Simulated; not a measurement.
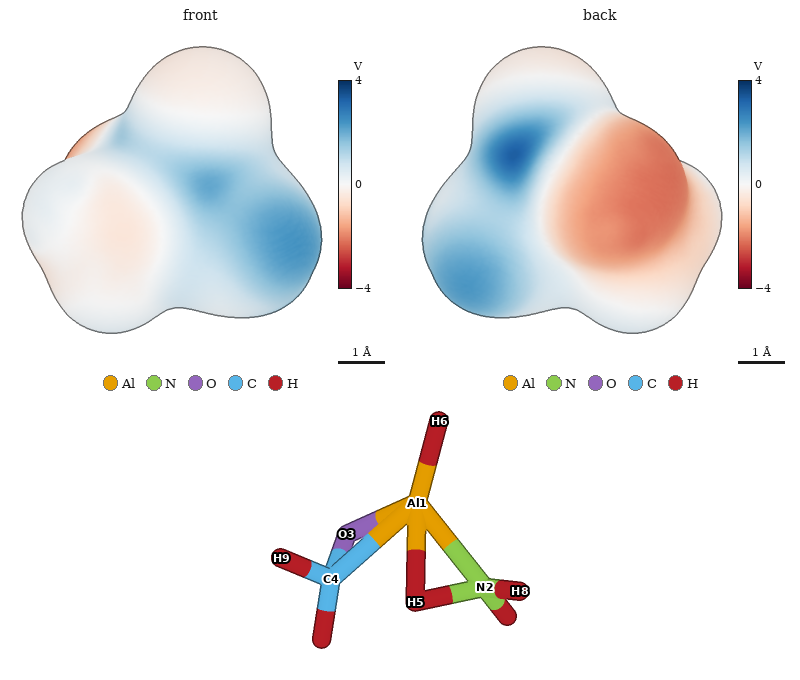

Figure 1: CH6AlNO. The molecular electrostatic potential painted on the density surface at 0.002 e/bohr³, seen from the front and from behind; red is negative and blue positive. The bare structure is drawn below in the same view.

A transition-state structure; geometry: PBE0-D4/def2-TZVP.

Computed with RKS PBE0-D4/def2-TZVPP.

```tsv
atom	x (Å)	y (Å)	z (Å)
Al	-0.7139	0.6701	0.4673
N	1.1066	0.9143	-0.0601
O	-1.4588	-0.2138	-0.7994
C	-0.5346	-1.2077	-0.2417
H	0.7442	-0.3060	-0.0368
H	-1.2912	1.4164	1.7242
H	1.3494	1.2994	-0.9637
H	1.8402	1.1116	0.6068
H	-1.0572	-1.9694	0.3464
H	0.0154	-1.7150	-1.0429
```

### Where is the surface potential most negative and most positive?

The most negative region (about −2.2 V) lies over O3, the most positive (about +2.9 V) over Al1. O3 is a likely acceptor of a hydrogen bond.

Cost: the PBE0-D4/def2-TZVPP run behind this (10 atoms in its input) needed 2.3 s on 4 threads of Arm Neoverse V1. The command was `dft run in.yaml --threads 4 --pin off --events-out ev --progress --plain --max-ram 9574MiB`. The host was shared with other jobs. The program was a development build.
